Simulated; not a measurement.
## CdPbS3 (model cell, started as cubic perovskite with Pb in the octahedra): following an unstable mode

Wanted: the energy along a soft mode of CdPbS3 (model cell, started as cubic perovskite with Pb in the octahedra) and the structure at the end.

Method: DFT r2SCAN, scalar-relativistic, plane waves, PAW; PAW set soft_1.

The structure was built from a prototype and need not be the compound's stable phase.

## 1. The structure

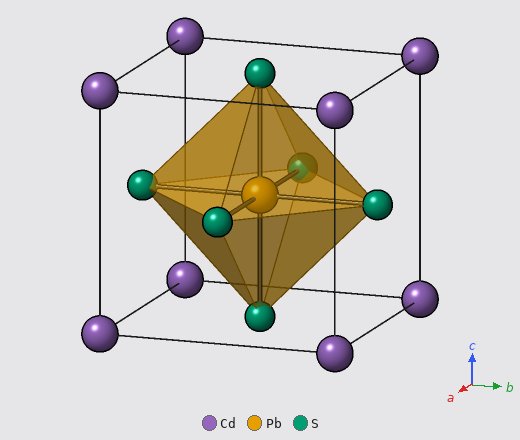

The cell as given, slightly off an axis (cadmium purple, lead orange, sulfur teal). Some periodic images of atoms are drawn too.

As a file:

```cif
data_structure
_symmetry_space_group_name_H-M 'P 1'
_symmetry_Int_Tables_number 1
_cell_length_a 5.1127
_cell_length_b 5.1127
_cell_length_c 5.1127
_cell_angle_alpha 90.000
_cell_angle_beta 90.000
_cell_angle_gamma 90.000
_cell_volume 133.64
loop_
_atom_site_label
_atom_site_type_symbol
_atom_site_fract_x
_atom_site_fract_y
_atom_site_fract_z
_atom_site_occupancy
Cd1 Cd 0.00000 0.00000 0.00000 1
Pb2 Pb 0.50000 0.50000 0.50000 1
S3 S 0.50000 0.50000 0.00000 1
S4 S 0.50000 0.00000 0.50000 1
S5 S 0.00000 0.50000 0.50000 1
```

## 2. Phonons on a q mesh

The cell comes from relaxations at this level that are not shown. Stability and thermal properties need the whole zone. Linear response on a 2×2×2 q mesh gives force constants as far as a supercell of that size would.

Contents of input.yaml:

```yaml
crystal:
  lattice:
    - [5.1126616353, 0.0, 0.0]
    - [0.0, 5.1126616353, 0.0]
    - [0.0, 0.0, 5.1126616353]
  atoms:
    - { symbol: Cd, position: [0.0, 0.0, 0.0] }
    - { symbol: Pb, position: [0.5, 0.5, 0.5] }
    - { symbol: S, position: [0.5, 0.5, 0.0] }
    - { symbol: S, position: [0.5, 0.0, 0.5] }
    - { symbol: S, position: [0.0, 0.5, 0.5] }
kpoints:
  mp_grid: { grid: [8, 8, 8] }
hamiltonian:
  xc: r2scan
  pseudopotentials: { kind: paw, paw: { folder: soft_1 } }
scf:
  occupations: { method: methfessel_paxton, width: 0.2 }
output:
  eigenvalues: true
phonons:
  method: dfpt
  qmesh: [2, 2, 2]
  temperatures: { t_max: 1000, t_step: 50 }
  qpath:
    path:
      - [[0.0, 0.0, 0.0], [0.0, 0.5, 0.0], [0.5, 0.5, 0.0], [0.0, 0.0, 0.0], [0.5, 0.5, 0.5], [0.0, 0.5, 0.0]]
      - [[0.5, 0.5, 0.5], [0.5, 0.5, 0.0]]
    npoints: 10
```

Command:

```console
dft run input.yaml --threads 4 --pin off --max-ram 16384MiB --backend cpu --events-out ev --progress --plain --runs-dir out
```

Numbers of over 12 decimals in the logs are rounded to 6 here.

What it wrote:

```text
Engine: dft, aarch64-unknown-linux-gnu
Pseudopotentials: kind: paw
Pseudopotential: Cd, paw, valence charge 20, recommended cutoff 500 eV (meta_gga), soft_1/Cd.paw
Pseudopotential: Pb, paw, valence charge 14, recommended cutoff 500 eV (meta_gga), soft_1/Pb.paw
Pseudopotential: S, paw, valence charge 6, recommended cutoff 500 eV (meta_gga), soft_1/S.paw
Functional definition: r2SCAN
  parameter k0 = 0.174
  parameter k1 = 0.065
  parameter a1 = 4.9479
  exchange = r2scan_x(k0 = k0, k1 = k1, a1 = a1)
  correlation = r2scan_c
Crystal: 5 atoms, lattice volume = 133.641 Å³
Basis set: ecut = 500 eV, 3407 PW (Γ), exchange–correlation on 200×200×200 points (125 copies of the dense FFT grid, shifted against one another)
Bands: 32, of which v1, the nominal top of the filled ones, is band 26 counted from 1 (25 counted from 0)
Symmetry: 48 space group operations
k-points: 170 of 512 (irreducible under 2 space group operations, time reversal used)
Non-local potential: Cd, projectors of the file, l = 0: 3, l = 1: 2, l = 2: 2, l = 3: 1
Non-local potential: Pb, projectors of the file, l = 0: 2, l = 1: 2, l = 2: 2, l = 3: 1
Non-local potential: S, projectors of the file, l = 0: 2, l = 1: 2, l = 2: 1
PAW form: soft (Blöchl's): semilocal exchange-correlation on the pseudo side does not see the compensation charge
PAW frozen core: Cd, regenerated for the run's functional (the file was generated under x = pbe(κ = 0.804, μ = 0.219515), c = pbe(β = 0.066725))
PAW frozen core: Pb, regenerated for the run's functional (the file was generated under x = pbe(κ = 0.804, μ = 0.219515), c = pbe(β = 0.066725))
PAW frozen core: S, regenerated for the run's functional (the file was generated under x = pbe(κ = 0.804, μ = 0.219515), c = pbe(β = 0.066725))
PAW one-centre angular grid: Cd, 590 points (default); XC on 160 Gauss nodes
PAW one-centre angular grid: Pb, 590 points (default); XC on 160 Gauss nodes
PAW one-centre angular grid: S, 302 points (default); XC on 160 Gauss nodes
Initial density: superposition of atomic densities (chi_scale 0.1, normalization cell, long waves kept (reshape's long-wave potential 0.05 eV rms))
Initial wavefunctions: pseudopotential atomic-orbital guess
Functional: x = r2scan, c = r2scan; τ floored in thin density (d = 2e-4 eV/Å³)
SCF iter   1: F=—  HF=-22907.274343 eV  |F-HF|=—  |Δ(HF+E_count)|=         —  Δρ=4.40e-2  dr2=3.33e0  dr2_τ=1.67e-2  ethr=3.10e-3  ⟨swp⟩=7.8  Hψ=25770  notcnv=0
preconditioner: auto → Kerker (q_TF=auto, 2.331 Å⁻¹)  [metal: Δε(μ)=0.055 eV  Ē_g=12.434 eV  σ=0.200 eV  W_gap=0.23  n_scr=26 (ndim 8)  ℏωp=21.3 eV  f_vac=0.008  D(μ)=4.05/eV (n_scr^D=26)]
SCF iter   2: F=—  HF=-22906.534260 eV  |F-HF|=—  |Δ(HF+E_count)|=   7.40e-1  S|Δr|=    0.00e0  Δρ=2.07e-2  dr2=8.65e-1  dr2_τ=3.09e-2  ethr=3.10e-3  ⟨swp⟩=2.9  Hψ=13404  notcnv=0  defer=143
SCF iter   3: F=—  HF=-22906.434226 eV  |F-HF|=—  |Δ(HF+E_count)|=   1.00e-1  S|Δr|=    0.00e0  Δρ=7.29e-3  dr2=1.20e-1  dr2_τ=1.23e-3  ethr=1.66e-3  ⟨swp⟩=2.6  Hψ=8755  notcnv=0  defer=133
SCF iter   4: F=—  HF=-22906.428859 eV  |F-HF|=—  |Δ(HF+E_count)|=   5.37e-3  S|Δr|=    0.00e0  Δρ=1.93e-3  dr2=7.17e-3  dr2_τ=2.69e-4  ethr=2.32e-4  ⟨swp⟩=2.1  Hψ=9496  notcnv=0  defer=129
SCF iter   5: F=—  HF=-22906.429358 eV  |F-HF|=—  |Δ(HF+E_count)|=   4.99e-4  S|Δr|=    0.00e0  Δρ=6.70e-4  dr2=1.21e-3  dr2_τ=7.88e-5  ethr=1.38e-5  ⟨swp⟩=2.1  Hψ=8559  notcnv=0  defer=129
SCF iter   6: F=—  HF=-22906.429446 eV  |F-HF|=—  |Δ(HF+E_count)|=   8.78e-5  S|Δr|=    0.00e0  Δρ=2.30e-4  dr2=1.22e-4  dr2_τ=3.61e-6  ethr=2.32e-6  ⟨swp⟩=2.3  Hψ=8478  notcnv=0  defer=129
SCF iter   7: F=—  HF=-22906.429479 eV  |F-HF|=—  |Δ(HF+E_count)|=   3.28e-5  S|Δr|=    0.00e0  Δρ=5.89e-5  dr2=4.89e-6  dr2_τ=3.67e-7  ethr=2.34e-7  ⟨swp⟩=2.0  Hψ=8039  notcnv=0  defer=129
SCF iter   8: F=—  HF=-22906.429496 eV  |F-HF|=—  |Δ(HF+E_count)|=   1.68e-5  S|Δr|=    0.00e0  Δρ=1.79e-5  dr2=7.53e-7  dr2_τ=4.12e-8  ethr=9.40e-9  ⟨swp⟩=2.3  Hψ=9838  notcnv=0  defer=129
SCF iter   9: F=—  HF=-22906.429496 eV  |F-HF|=—  |Δ(HF+E_count)|=   8.75e-8  S|Δr|=    0.00e0  Δρ=6.07e-6  dr2=6.65e-8  dr2_τ=1.15e-9  ethr=1.45e-9  ⟨swp⟩=2.0  Hψ=8991  notcnv=0  defer=129
SCF iter  10: F=—  HF=-22906.429496 eV  |F-HF|=—  |Δ(HF+E_count)|=   1.65e-8  S|Δr|=    0.00e0  Δρ=1.97e-6  dr2=6.21e-9  dr2_τ=2.60e-10  ethr=1.28e-10  ⟨swp⟩=2.0  Hψ=8987  notcnv=0  defer=129
SCF iter  11: F=—  HF=-22906.429496 eV  |F-HF|=—  |Δ(HF+E_count)|=  7.89e-10  S|Δr|=    0.00e0  Δρ=5.61e-7  dr2=4.15e-10  dr2_τ=1.49e-11  ethr=1.19e-11  ⟨swp⟩=2.7  Hψ=10434  notcnv=0  defer=129
SCF iter  12: F=—  HF=-22906.429496 eV  |F-HF|=—  |Δ(HF+E_count)|=  5.09e-11  S|Δr|=    0.00e0  Δρ=2.06e-7  dr2=7.35e-11  dr2_τ=3.99e-12  ethr=1.00e-12  ⟨swp⟩=2.2  Hψ=9347  notcnv=0  defer=129
SCF iter  13: F=-22906.429496 eV  HF=-22906.429496 eV  |F-HF|=3.64e-12  |Δ(HF+E_count)|=  1.09e-11  S|Δr|=    0.00e0  Δρ=6.01e-8  dr2=5.94e-12  dr2_τ=3.06e-13  ethr=1.00e-12  ⟨swp⟩=13.6  Hψ=35399  notcnv=0
SCF 1 converged in 13 iterations: F = -22906.429496 eV  dr2 = 5.94e-12
  greatest PAW one-centre occupation: 1.002 electrons in one spin orbital (limit 2), on the Cd atom at site 0 (counted from 0), in its partial waves of l = 0
Basis set: ecut = 500 eV, 3407 PW (Γ), exchange–correlation on 160×160×160 points (64 copies of the dense FFT grid, shifted against one another)
k-points: 35 of 512
Initial density: read from a saved state, or passed on in memory by an earlier SCF of this step, an earlier step, the calling program or the single point that the run made first
iter 1 solved again at ethr=2.31e-7 eV; its pass at ethr=3.10e-3 eV (dr2=1.20e-4 eV) is discarded
SCF iter   1: F=—  HF=-22906.429489 eV  |F-HF|=—  |Δ(HF+E_count)|=         —  Δρ=5.25e-7  dr2=2.87e-10  dr2_τ=5.15e-11  ethr=2.31e-7  ⟨swp⟩=4.0  Hψ=9044  notcnv=0
eigensolver tolerance schedule: the retry pair's looser diagonalisation over-reported the residual by 418275.59 of it (diagonalisation noise at an unbounded share of the residual, at the tolerance the schedule requests for it); recorded, not acted on — ethr = c·dr2/N_el stays at c = 1.0e-1
preconditioner: auto → Kerker (q_TF=auto, 2.331 Å⁻¹)  [metal: Δε(μ)=0.087 eV  Ē_g=12.526 eV  σ=0.200 eV  W_gap=0.35  n_scr=26 (ndim 8)  ℏωp=21.3 eV  f_vac=0.008  D(μ)=3.39/eV (n_scr^D=26)]
SCF iter   2: F=—  HF=-22906.429491 eV  |F-HF|=—  |Δ(HF+E_count)|=   2.02e-6  S|Δr|=    0.00e0  Δρ=2.40e-7  dr2=5.62e-11  dr2_τ=3.10e-11  ethr=1.00e-12  ⟨swp⟩=5.1  Hψ=3960  notcnv=0
SCF iter   3: F=—  HF=-22906.429491 eV  |F-HF|=—  |Δ(HF+E_count)|=    0.00e0  S|Δr|=    0.00e0  Δρ=1.65e-7  dr2=2.58e-11  dr2_τ=5.67e-12  ethr=1.00e-12  ⟨swp⟩=1.0  Hψ=1120  notcnv=0
SCF iter   4: F=-22906.429491 eV  HF=-22906.429491 eV  |F-HF|=0.00e0  |Δ(HF+E_count)|=  3.64e-12  S|Δr|=    0.00e0  Δρ=5.27e-8  dr2=3.04e-12  dr2_τ=4.14e-13  ethr=1.00e-12  ⟨swp⟩=5.1  Hψ=4068  notcnv=0
SCF 2 converged in 4 iterations: F = -22906.429491 eV  dr2 = 3.04e-12
phonons: the bands overlap, so this run is a metal and interpolates without the dipole-dipole term. If the crystal is really an insulator or semiconductor, its LO-TO splitting is missing
DFPT response loops at Γ: preconditioner auto → Kerker (q_TF=auto, 2.331 Å⁻¹) (partly filled bands, converged f_vac=0.008); β = 1.00, the filter's whole step (`scf.mixing.beta` (0.50) is not read by the response loops under this deck's `scf.mixing.preconditioner`; to damp them name `kerker` or `kerker_dos`, under which they read `scf.mixing.beta`, and type it under 1.00, their step now; both keys bind the ground state too); Broyden in place of MSR1
NSCF: frozen V_eff on 35 k-points
WARN: eigensolver did not converge (k=16): 1 band(s) unlocked after 2 eigensolves, warm-restarted (20 sweeps on the last) at ethr=1.97e-12 eV (storage-precision floor; scheduled 1.00e-12 eV) (lowest unlocked band 31, counted from 0; max residual 3.74e-5 eV among the unlocked bands, 3.74e-5 eV over every band; other slots of this pass that fall short are told together in one closing line; warning suppressed until the next SCF loop or pass starts)
NSCF: frozen V_eff on 250 k-points
DFPT response loops at q = (0, 0, -0.5) (fractional): mixed as the last ones told, above
NSCF: frozen V_eff on 250 k-points
DFPT response loops at q = (0, -0.5, -0.5) (fractional): mixed as the last ones told, above
NSCF: frozen V_eff on 250 k-points
DFPT response loops at q = (-0.5, -0.5, -0.5) (fractional): mixed as the last ones told, above
SCF converged after 13 iterations
Stability not checked: this state was not tested for a lower state beside it, because cold or Methfessel-Paxton smearing, or corrected tetrahedra, fill the levels in a way that the test cannot read (fill_not_monotonic; see scf.lower_state_search)
Free energy (F): -22906.429496 eV
Harris-Foulkes:  -22906.429496 eV  (|F-HF|=3.64e-12)
Internal energy: -22906.435358 eV  (E = F + TS)
E sigma→0 (E₀):  -22906.430961 eV
Entropy (-TS):   0.005862 eV (1.172 meV/atom)
Fermi energy:    5.711209 eV
--- Per-component energies (eV) ---
  E_band       = -683.036858
  E_kinetic    = 1046.319480
  E_local      = -5660.618806  (includes V_loc(G=0)·N_el)
  E_nonlocal   = 536.563239
  E_hartree    = 2442.203779
  E_xc         = -585.414136
  E_vxc        = -623.097440  (∫ρ·V_xc dr)
  E_paw        = -16404.344188  (= ΣΔE_a)
  E_vpaw       = -904.499707  (= ΣTr[D̂ρ^β])
  E_aug_tail   = 0.000009  (compensation charges beyond the density's cutoff)
  E_vtau       = 37.888750  (kinetic-family band-sum trace: ∫τ·v_τ [+ j·A + Jᵃ·Aᵃ] dr)
  E_ewald      = -4281.215972
  E_core_change = 0.071237  (= ΣΔE_core)
  E_smearing   = 0.005862  (= −TS)
  E_closure    = 0.000000  (closes the sum)
  Σ components = -22906.429496   (vs F -22906.429496, Δ=0.00e0)
--- Band table (eV; the first three rows and the last of 170) ---
  k-point 0: bands = [... 22 lower, 4.8863, 4.8863, 4.9282, 4.9282, 4.9282, 4.9473, 12.6068, 12.6068, ... 2 higher]
  k-point 1: bands = [... 22 lower, 4.8268, 4.8268, 4.8865, 4.9296, 4.9296, 5.7354, 11.7528, 12.1958, ... 2 higher]
  k-point 2: bands = [... 22 lower, 4.6436, 4.6436, 4.7898, 4.9706, 4.9706, 6.5877, 10.7716, 11.7754, ... 2 higher]
  k-point 169: bands = [... 22 lower, 5.3421, 5.3421, 5.9945, 5.9945, 5.9945, 9.5207, 9.5207, 9.5207, ... 2 higher]
--- Phonons (Γ-DFPT): 4 representative perturbations + reference, on 170 of 512 k-points (Σ response iterations 32) ---
  k mesh reduced under 2 symmetry operations, with k and −k counted as one. Each operation leaves every solved perturbation unchanged. A smaller set is not considered because the functional reads the kinetic-energy density
  ASR residual: 7.081e-4 → 0.000e0 eV/Å²; symmetrization residual: 2.630e-5 eV/Å²
  ASR residual per site (eV/Å²): 1.86e-5 5.76e-5 7.08e-4 7.08e-4 7.08e-4
  Γ frequencies (cm⁻¹): -192.13 -192.13 -192.13 -131.72 -131.72 -131.72 -8.89 -8.89 -8.89 0.00 0.00 0.00 343.61 343.61 343.61
--- Phonons (arbitrary-q DFPT): 4 irreducible q on the 2×2×2 mesh ---
  q = [0.0000, 0.0000, 0.0000] (star 1, of the zone-centre solve; hermiticity 4.21e-6, symmetrization 1.83e-7): -192.13 -192.13 -192.13 -131.72 -131.72 -131.72 -8.89 -8.89 -8.89 0.00 0.00 0.00 343.61 343.61 343.61
  q = [0.0000, 0.0000, -0.5000] (star 3, 9 solved perturbations in 975 linear systems a pass and spin channel, the states on 125 of 512 k-point pairs; hermiticity 4.92e-6, symmetrization 2.19e-12): -201.78 -157.48 -141.33 -141.33 -134.66 -134.66 -60.24 -46.82 -46.82 27.55 27.55 125.42 303.66 345.57 345.57
  q = [0.0000, -0.5000, -0.5000] (star 3, 9 solved perturbations in 975 linear systems a pass and spin channel, the states on 125 of 512 k-point pairs; hermiticity 5.62e-6, symmetrization 2.42e-12): -192.15 -168.09 -168.09 -127.11 -127.11 -80.58 -68.63 -40.96 -40.96 40.53 125.10 125.10 286.51 328.39 346.03
  q = [-0.5000, -0.5000, -0.5000] (star 1, 4 solved perturbations in 350 linear systems a pass and spin channel, the states on 125 of 512 k-point pairs; hermiticity 2.95e-6, symmetrization 7.35e-12): -194.96 -194.96 -194.96 -113.94 -113.94 -113.94 79.16 79.16 79.16 126.57 126.57 126.57 287.07 287.07 360.59
  sum rule: each row above includes the acoustic sum rule's correction from the zone centre's row sums; it moved no ω² by more than (2.45 cm⁻¹)²
  mesh force constants: q→R imaginary residual 4.49e-18; ASR residual 7.081e-4 → 0.000e0 eV/Å²; symmetrization residual 1.954e-14 eV/Å²
  interpolated dispersion: 62 rows × 15 modes
  density of states and harmonic sums: on the 12×12×12 q-mesh, interpolated from the force constants of a 2×2×2 supercell (no non-analytic term)
  largest difference from the sums on the solved wave vectors: F 1.38e-1 eV, S 1.89e-4 and C_V 5.22e-5 eV/K
  zero-point energy: 0.077723 eV/cell   skipped modes (ω ≤ 0): 700, of them read as no rigid motion or as one in doubt: 697 (8.405e0 modes/cell left out, lowest -201.78 cm⁻¹)   left out of the sums: 5.60e-1 of the cell's modes: C_V's classical limit lies that fraction below 3 k_B per atom; for a crystal, a wire or a layer, F and S can be off by more, and a phonons.interpolated_qmesh denser along its periods is the remedy for the sampling
```

Run time: 34 min. Hardware: 4 threads of Arm Neoverse V1, shared host; peak memory 4.1 GiB.

Numbers from this step:

| Property | Result |
| --- | --- |
| volume per atom | 26.73 Å³ |
| gap on the k-mesh | 0 eV |
| sum-rule residual before enforcement | 7.08e-4 eV/Å² |
| lowest frequency on the path | -201.8 cm⁻¹ |
| point group | m-3m |
| highest frequency on the path or at a solved wavevector | 360.6 cm⁻¹ |
| highest optical mode at the zone centre (no LO-TO term) | 343.6 cm⁻¹ |
| lowest optical zone-centre mode | -192.1 cm⁻¹ |
| lowest mode on the q mesh (acoustic modes at Γ apart) | -201.8 cm⁻¹ |

Frequencies (cm⁻¹) solved at each irreducible wavevector; negative means imaginary. Frequencies by wavevector, by row:

| q in reciprocal lattice units | star | mode 1 | mode 2 | mode 3 | mode 4 | mode 13 | mode 14 | mode 15 |
| --- | --- | --- | --- | --- | --- | --- | --- | --- |
| 0 0 0 | 1 | -192.1 | -192.1 | -192.1 | -131.7 | 343.6 | 343.6 | 343.6 |
| 0 0 -0.5 | 3 | -201.8 | -157.5 | -141.3 | -141.3 | 303.7 | 345.6 | 345.6 |
| 0 -0.5 -0.5 | 3 | -192.2 | -168.1 | -168.1 | -127.1 | 286.5 | 328.4 | 346 |
| -0.5 -0.5 -0.5 | 1 | -195 | -195 | -195 | -113.9 | 287.1 | 287.1 | 360.6 |

Interpolated from a 2×2×2 q mesh. The phonon branches at the labelled points (cm⁻¹):

| point | branch 1 | branch 2 | branch 3 | branch 4 | branch 12 | branch 13 | branch 14 | branch 15 |
| --- | --- | --- | --- | --- | --- | --- | --- | --- |
| Γ | -192 | -192 | -192 | -132 | 0 | 344 | 344 | 344 |
| X | -202 | -158 | -141 | -141 | 125 | 304 | 346 | 346 |
| M | -192 | -168 | -168 | -127 | 125 | 286 | 328 | 346 |
| Γ | -192 | -192 | -192 | -132 | 0 | 344 | 344 | 344 |
| R | -195 | -195 | -195 | -114 | 127 | 287 | 287 | 361 |
| X | -202 | -158 | -141 | -141 | 125 | 304 | 346 | 346 |
| jump to R | -195 | -195 | -195 | -114 | 127 | 287 | 287 | 361 |
| M | -192 | -168 | -168 | -127 | 125 | 286 | 328 | 346 |

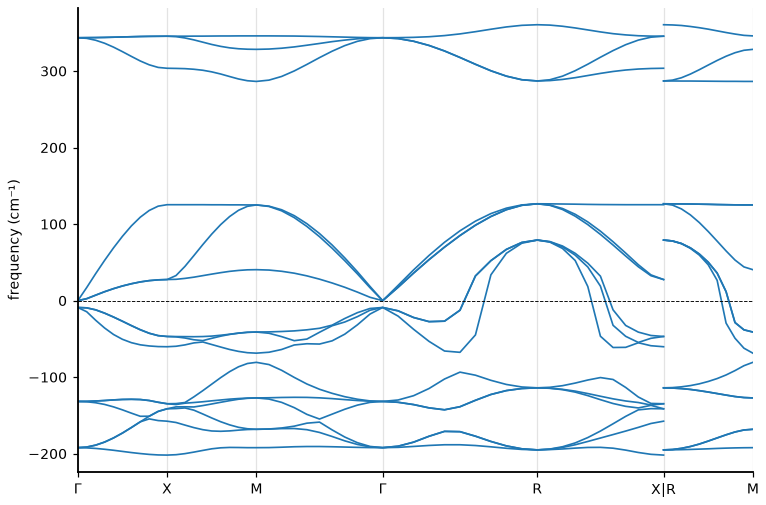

Phonon branches along the path.

Symmetry leaves 4 wavevectors to solve. The lowest mode among them, the acoustic zeros apart, lies at q = (0, 0, -0.5) and is imaginary, 201.8i cm⁻¹, so the energy falls along it.

## 3. The mode frozen in, largest atomic shift 0 Å

The mode followed lies at q = (0, 0, -0.5) with frequency 201.8i cm⁻¹, the softest among the wavevectors solved. At small amplitude the distorted cell has space group no. 131 by a symmetry search on the positions. The undistorted cell that holds it gives the zero of energy on the same k mesh.

System of this step: CdPbS3 (model cell, started as cubic perovskite with Pb in the octahedra). The structure is cubic, space group Pm-3m (No. 221). The conventional cell has a = 5.113 Å, b = 5.113 Å, c = 5.113 Å, α = 90.00°, β = 90.00°, γ = 90.00°. Nearest to Cd lie 12 S at 3.62 Å. Pb has 6 S at 2.56 Å nearest. S has 2 Pb at 2.56 Å nearest. S has 2 Pb at 2.56 Å nearest. Farther neighbours and most contacts between anions are not listed.

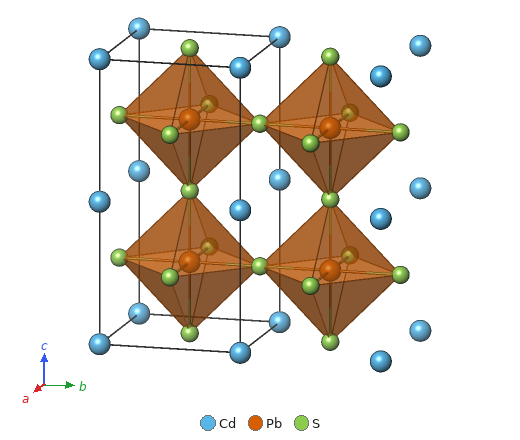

The cell of this step (cadmium blue, lead orange, sulfur green). 1×2×1 cells are drawn. Some periodic images of atoms are drawn too.

Contents of input.yaml:

```yaml
crystal:
  lattice:
    - [5.1126616353, 0.0, 0.0]
    - [0.0, 5.1126616353, 0.0]
    - [0.0, 0.0, 10.2253232706]
  atoms:
    - { symbol: Cd, position: [0.0, 0.0, 0.5] }
    - { symbol: Cd, position: [0.0, 0.0, 0.0] }
    - { symbol: Pb, position: [0.5, 0.5, 0.25] }
    - { symbol: Pb, position: [0.5, 0.5, 0.75] }
    - { symbol: S, position: [0.5, 0.5, 0.5] }
    - { symbol: S, position: [0.5, 0.5, 0.0] }
    - { symbol: S, position: [0.5, 0.0, 0.25] }
    - { symbol: S, position: [0.5, 0.0, 0.75] }
    - { symbol: S, position: [0.0, 0.5, 0.25] }
    - { symbol: S, position: [0.0, 0.5, 0.75] }
kpoints:
  mp_grid: { grid: [8, 8, 4] }
hamiltonian:
  xc: r2scan
  pseudopotentials: { kind: paw, paw: { folder: soft_1 } }
scf:
  occupations: { method: methfessel_paxton, width: 0.2 }
output:
  forces: true
  stress: true
  eigenvalues: true
```

What it wrote:

```text
[...]
Crystal: 10 atoms, lattice volume = 267.283 Å³
Basis set: ecut = 500 eV, 6801 PW (Γ), exchange–correlation on 160×160×300 points (64 copies of the dense FFT grid, shifted against one another)
Bands: 63, of which v1, the nominal top of the filled ones, is band 52 counted from 1 (51 counted from 0)
Symmetry: 32 space group operations
[...]
k-points: 45 of 256
[...]
k-point 0: bands = [... 48 lower, 4.9282, 4.9282, 4.9282, 4.9473, 5.0343, 5.0343, 6.6436, 7.1921, ... 7 higher]
  k-point 1: bands = [... 48 lower, 4.8865, 4.9295, 4.9295, 5.0153, 5.0153, 5.6487, 5.7354, 7.2455, ... 7 higher]
  k-point 2: bands = [... 48 lower, 4.7898, 4.7898, 4.9706, 4.9706, 4.9706, 4.9706, 6.5877, 6.5877, ... 7 higher]
  k-point 44: bands = [... 48 lower, 5.4168, 5.4168, 5.6335, 5.6335, 5.9949, 5.9949, 9.0141, 9.0141, ... 7 higher]
[key lines of the parts left out:]
SCF converged after 10 iterations
Free energy (F): -45812.858981 eV
Fermi energy:    5.711195 eV
P = ⅓ Tr σ = 0.0012 GPa (0.012 kbar)
```

Wall time 28 s (4 threads); peak memory 1.6 GiB.

Numbers from this step:

```yaml
pressure: 0.001174 GPa
energy_from_the_undistorted_cell: 0 meV/atom
```

The run ends at a pressure of 0.00 GPa.

(Part 1 of 3 ends here.)

[Logs are printed without paths, hosts, clocks, repeated set-up lines and the standing remarks that a program may print on its own settings, such as how far it seeks lower states.]

[Hosts, paths, dates, database ids (printed as entryN), source tags and the programs' standing remarks are cut or masked in the printed files.]
